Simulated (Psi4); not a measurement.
## Run report: SO3, frequency calculation

SO3 (sulfur trioxide), computed with BP86/pcseg-1, RKS, dispersion D3(BJ) (Psi4 1.11).

The geometry was optimised with BP86/pcseg-1 (4 decimals).

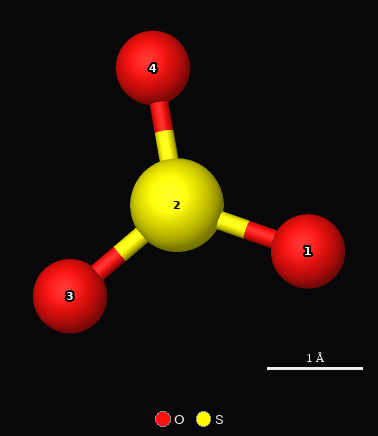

*The input geometry (ball-and-stick view, seen on its broad side; atoms are numbered from 1 in the order of the input).*

### Input file (o3s_ase.py)
```python
import numpy as np
from ase.calculators.psi4 import Psi4
from ase.io import read
from ase.vibrations import Vibrations

mol = read('o3s.sdf')
calc = Psi4(atoms=mol, method='bp86-d3bj2b', basis='pcseg-1', memory='1600MB', num_threads=1, charge=0, multiplicity=1, label='o3s')
mol.calc = calc

vib = Vibrations(mol, delta=0.02)
vib.run()
vib.summary()
```

### File o3s.sdf
```

     RDKit          3D

  4  3  0  0  0  0  0  0  0  0999 V2000
   -1.1690   -0.7135    0.5592 O   0  0  0  0  0  0  0  0  0  0  0  0
   -0.0000   -0.0001    0.0000 S   0  0  0  0  0  6  0  0  0  0  0  0
    1.3643   -0.3412    0.4586 O   0  0  0  0  0  0  0  0  0  0  0  0
   -0.1952    1.0548   -1.0182 O   0  0  0  0  0  0  0  0  0  0  0  0
  2  1  2  0
  3  2  2  0
  4  2  2  0
M  END
$$$$
```

Launch command:
```bash
python o3s_ase.py
```

### The program's output
```
gradient() will perform analytic gradient computation.

   => Loading Basis Set <=

    Name: PCSEG-1
    Role: ORBITAL
    Keyword: BASIS

   => BP86-D3(BJ): Empirical Dispersion <=

        s6 =       1.000000
        s8 =       3.282200
        a1 =       0.394600
        a2 =       4.851600

         ---------------------------------------------------------
                                   SCF
                              RKS Reference
                        1 Threads,   1525 MiB Core
         ---------------------------------------------------------

  ==> Geometry <==

    Molecular point group: c1
    Full point group: C1

    Geometry (in Angstrom), charge = 0, multiplicity = 1:

       Center              X                  Y                   Z               Mass
    ------------   -----------------  -----------------  -----------------  -----------------
         O           -1.169020004442    -0.713480017768     0.555279129385    15.994914619570
         S           -0.000020004442    -0.000080017768    -0.003920870615    31.972071174400
         O            1.364279995558    -0.341180017768     0.454679129385    15.994914619570
         O           -0.195220004442     1.054819982232    -1.002120870615    15.994914619570

  Running in c1 symmetry.

  Rotational constants: A =      0.32526  B =      0.32101  C =      0.16156 [cm^-1]
  Rotational constants: A =   9751.18179  B =   9623.58416  C =   4843.52330 [MHz]
  Nuclear repulsion =  177.585566680476859

  Charge       = 0
  Multiplicity = 1
  Electrons    = 40
  Nalpha       = 20
  Nbeta        = 20

  ==> Algorithm <==

  SCF Algorithm Type is DF.
  DIIS enabled.
  MOM disabled.
  Fractional occupation disabled.
  Guess Type is SAD.
  Energy threshold   = 1.00e-08
  Density threshold  = 1.00e-08
  Integral threshold = 1.00e-12

  ==> Primary Basis <==

  Basis Set: PCSEG-1
    Blend: PCSEG-1
    Number of shells: 26
    Number of basis functions: 60
    Number of Cartesian functions: 64
    Spherical Harmonics?: true
    Max angular momentum: 2

  ==> DFT Potential <==

   => LibXC <=

    Version 7.1.2

   => Composite Functional: BP86-D3BJ2B <=

    BP86 GGA Exchange-Correlation Functional

    Deriv               =              1
    GGA                 =           TRUE
    Meta                =          FALSE

    Exchange Hybrid     =          FALSE
    MP2 Hybrid          =          FALSE

   => Exchange Functionals <=

    1.0000     XC_GGA_X_B88

   => Correlation Functionals <=

    1.0000     XC_GGA_C_P86

   => LibXC Density Thresholds  <==

    XC_GGA_C_P86:  1.00E-15
    XC_GGA_X_B88:  1.00E-15

   => Molecular Quadrature <=

    Radial Scheme          =       TREUTLER
    Pruning Scheme         =           NONE
    Nuclear Scheme         =       TREUTLER

    Blocking Scheme        =         OCTREE
    BS radius alpha        =              1
    Pruning alpha          =              1
    Radial Points          =             75
    Spherical Points       =            302
    Total Points           =          86427
    Total Blocks           =            715
    Max Points             =            255
    Max Functions          =             59
    Weights Tolerance      =       1.00E-15

   => Loading Basis Set <=

    Name: (PCSEG-1 AUX)
    Role: JKFIT
    Keyword: DF_BASIS_SCF

  ==> Integral Setup <==

  DFHelper Memory: AOs need 0.011 GiB; user supplied 0.988 GiB.
  SCF_SUBTYPE=INCORE selected. In-core MEM_DF algorithm will be used.
  Using in-core AOs.

  ==> MemDFJK: Density-Fitted J/K Matrices <==

    J tasked:                   Yes
    K tasked:                    No
    wK tasked:                   No
    Memory [MiB]:              1011
    Algorithm:                 Core
    Schwarz Cutoff:           1E-12
    Mask sparsity (%):       0.3333
    Fitting Condition:        1E-10

   => Auxiliary Basis Set <=

  Basis Set: (PCSEG-1 AUX)
    Blend: DEF2-UNIVERSAL-JKFIT
    Number of shells: 113
    Number of basis functions: 359
    Number of Cartesian functions: 434
    Spherical Harmonics?: true
    Max angular momentum: 4

  Cached 100.0% of DFT collocation blocks in 0.130 [GiB].

  Minimum eigenvalue in the overlap matrix is 2.6246523745E-02.
  Reciprocal condition number of the overlap matrix is 7.2377124306E-03.
    Using symmetric orthogonalization.

  ==> Pre-Iterations <==

  SCF Guess: Superposition of Atomic Densities via on-the-fly atomic UHF (no occupation information).

   -------------------------
    Irrep   Nso     Nmo
   -------------------------
     A         60      60
   -------------------------
    Total      60      60
   -------------------------

  ==> Iterations <==

                           Total Energy        Delta E     RMS |[F,P]|

   @DF-RKS iter SAD:  -623.90709201693448   -6.23907e+02   0.00000e+00
   @DF-RKS iter   1:  -623.38664909530144    5.20443e-01   1.71141e-02 DIIS/ADIIS
   @DF-RKS iter   2:  -622.04198567879587    1.34466e+00   3.48797e-02 DIIS/ADIIS
   @DF-RKS iter   3:  -623.76507208864882   -1.72309e+00   3.73142e-03 DIIS/ADIIS
   @DF-RKS iter   4:  -623.77861202780059   -1.35399e-02   1.76844e-03 DIIS/ADIIS
   @DF-RKS iter   5:  -623.77954423614131   -9.32208e-04   1.61031e-03 DIIS/ADIIS
   @DF-RKS iter   6:  -623.78339513306548   -3.85090e-03   4.76880e-05 DIIS
   @DF-RKS iter   7:  -623.78339826792114   -3.13486e-06   5.77690e-06 DIIS
   @DF-RKS iter   8:  -623.78339831054711   -4.26260e-08   2.32985e-06 DIIS
   @DF-RKS iter   9:  -623.78339831743608   -6.88897e-09   8.76318e-07 DIIS
   @DF-RKS iter  10:  -623.78339831853987   -1.10379e-09   1.00430e-07 DIIS
   @DF-RKS iter  11:  -623.78339831855590   -1.60298e-11   2.15839e-08 DIIS
   @DF-RKS iter  12:  -623.78339831855737   -1.47793e-12   1.98916e-09 DIIS
  Energy and wave function converged.

  ==> Post-Iterations <==

   Electrons on quadrature grid:
      Ntotal   =   40.0000041564 ; deviation = 4.156e-06

    Orbital Energies [Eh]
    ---------------------

    Doubly Occupied:

       1A    -88.378622     2A    -18.856676     3A    -18.855645
       4A    -18.855581     5A     -7.938214     6A     -5.962968
       7A     -5.962565     8A     -5.962463     9A     -1.117456
      10A     -1.001730    11A     -0.997222    12A     -0.594595
      13A     -0.506296    14A     -0.489061    15A     -0.488598
      16A     -0.376554    17A     -0.374503    18A     -0.359439
      19A     -0.356808    20A     -0.305582

    Virtual:

      21A     -0.153586    22A     -0.141838    23A      0.087172
      24A      0.087441    25A      0.197800    26A      0.223845
      27A      0.251474    28A      0.254492    29A      0.489203
      30A      0.492744    31A      0.599611    32A      0.622458
      33A      0.624336    34A      0.750994    35A      0.753103
      36A      0.807144    37A      0.811352    38A      0.814486
      39A      0.847978    40A      0.889293    41A      0.985438
      42A      0.995486    43A      1.489079    44A      1.490063
      45A      1.507894    46A      1.983773    47A      2.034150
      48A      2.037220    49A      2.044627    50A      2.048872
      51A      2.051312    52A      2.078691    53A      2.143431
      54A      2.281006    55A      2.284792    56A      2.409821
      57A      2.417030    58A      2.657068    59A      2.835943
      60A      2.843688

    Final Occupation by Irrep:
              A
    DOCC [    20 ]
    NA   [    20 ]
    NB   [    20 ]

  @DF-RKS Final Energy:  -623.78339831855737

   => Energetics <=

    Nuclear Repulsion Energy =            177.5855666804768589
    One-Electron Energy =               -1210.5756502212814212
    Two-Electron Energy =                 460.6674263394278910
    DFT Exchange-Correlation Energy =     -51.4568627812878958
    Empirical Dispersion Energy =          -0.0038783358929134
    VV10 Nonlocal Energy =                  0.0000000000000000
    Total Energy =                       -623.7833983185573743

Computation Completed

Properties will be evaluated at   0.000000,   0.000000,   0.000000 [a0]

Properties computed using the SCF density matrix

 Multipole Moments:

 ------------------------------------------------------------------------------------
     Multipole            Electronic (a.u.)      Nuclear  (a.u.)        Total (a.u.)
 ------------------------------------------------------------------------------------

 L = 1.  Multiply by 2.5417464519 to convert [e a0] to [Debye]
 Dipole X            :         -0.0018052           -0.0000003           -0.0018055
 Dipole Y            :          0.0110117           -0.0000013            0.0110103
 Dipole Z            :         -0.0194317           -0.0000658           -0.0194975
 Magnitude           :                                                    0.0224642

 ------------------------------------------------------------------------------------

	total time  =          2 seconds =       0.03 minutes

         ------------------------------------------------------------
                                   SCF GRAD
         ------------------------------------------------------------

  ==> Geometry <==

    Molecular point group: c1
    Full point group: C1

    Geometry (in Angstrom), charge = 0, multiplicity = 1:

       Center              X                  Y                   Z               Mass
    ------------   -----------------  -----------------  -----------------  -----------------
         O           -1.169020004442    -0.713480017768     0.555279129385    15.994914619570
         S           -0.000020004442    -0.000080017768    -0.003920870615    31.972071174400
         O            1.364279995558    -0.341180017768     0.454679129385    15.994914619570
         O           -0.195220004442     1.054819982232    -1.002120870615    15.994914619570

  Nuclear repulsion =  177.585566680476859

  ==> Basis Set <==

  Basis Set: PCSEG-1
    Blend: PCSEG-1
    Number of shells: 26
    Number of basis functions: 60
    Number of Cartesian functions: 64
    Spherical Harmonics?: true
    Max angular momentum: 2

  ==> DFJKGrad: Density-Fitted SCF Gradients <==

    Gradient:                    1
    J tasked:                  Yes
    K tasked:                   No
    wK tasked:                  No
    Integrals threads:           1
    Memory [MiB]:             1144
    Schwarz Cutoff:          1E-12
    Fitting Condition:       1E-10

   => Auxiliary Basis Set <=

  Basis Set: (PCSEG-1 AUX)
    Blend: DEF2-UNIVERSAL-JKFIT
    Number of shells: 113
    Number of basis functions: 359
    Number of Cartesian functions: 434
    Spherical Harmonics?: true
    Max angular momentum: 4

  ==> DFT Potential <==

   => LibXC <=

    Version 7.1.2

   => Composite Functional: BP86-D3BJ2B <=

    BP86 GGA Exchange-Correlation Functional

    Deriv               =              1
    GGA                 =           TRUE
    Meta                =          FALSE

    Exchange Hybrid     =          FALSE
    MP2 Hybrid          =          FALSE

   => Exchange Functionals <=

    1.0000     XC_GGA_X_B88

   => Correlation Functionals <=

    1.0000     XC_GGA_C_P86

   => LibXC Density Thresholds  <==

    XC_GGA_C_P86:  1.00E-15
    XC_GGA_X_B88:  1.00E-15

   => Molecular Quadrature <=

    Radial Scheme          =       TREUTLER
    Pruning Scheme         =           NONE
    Nuclear Scheme         =       TREUTLER

    Blocking Scheme        =         OCTREE
    BS radius alpha        =              1
    Pruning alpha          =              1
    Radial Points          =             75
    Spherical Points       =            302
    Total Points           =          86427
    Total Blocks           =            715
    Max Points             =            255
    Max Functions          =             59
    Weights Tolerance      =       1.00E-15

  -Total Gradient:
     Atom            X                  Y                   Z
    ------   -----------------  -----------------  -----------------
       1       -0.000643645927     0.000523831035     0.000049501219
       2       -0.001692004777     0.009525451690    -0.010764355907
       3        0.000241896988     0.000638034147     0.000010188218
       4        0.001887140462    -0.010453361841     0.010478907811

	total time  =          1 seconds =       0.02 minutes
```

### Standard output
```
---------------------
  #    meV     cm^-1
---------------------
  0    8.7i     70.0i
  1    5.9i     47.2i
  2    3.2i     26.1i
  3    4.2      33.6
  4    7.2      58.3
  5    7.9      63.5
  6   53.8     434.2
  7   56.9     458.9
  8   57.7     465.1
  9  117.7     949.7
 10  156.1    1259.3
 11  156.3    1260.7
---------------------
Zero-point energy: 0.309 eV
```

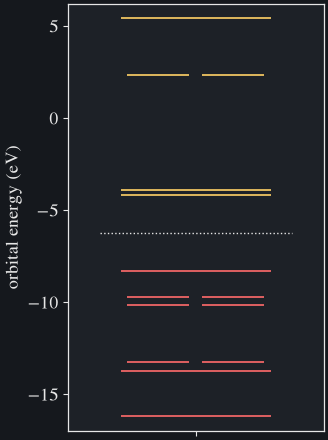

*Orbital energies near the frontier; the dotted line parts filled from empty levels, and levels within 0.02 eV of each other stand side by side.*

Highest filled −8.32 eV, lowest empty −4.23 eV, 4.09 eV apart.

### Key numbers

```json
{"quantity": "outcome", "value": "converged"}
{"quantity": "total energy", "value": "−623.783594 hartree"}
{"quantity": "dispersion energy", "value": "−0.003876 hartree"}
{"quantity": "basis functions", "value": "60"}
{"quantity": "HOMO", "value": "−8.32 eV"}
{"quantity": "LUMO", "value": "−4.23 eV"}
{"quantity": "dipole moment", "value": "0.00 D"}
{"quantity": "hardware", "value": "1 thread of Intel Xeon @ 2.50GHz (Skylake/Cascade Lake), 16 GiB of memory available, shared host"}
{"quantity": "wall time", "value": "99 s"}
{"quantity": "peak memory", "value": "0.68 GiB"}
```
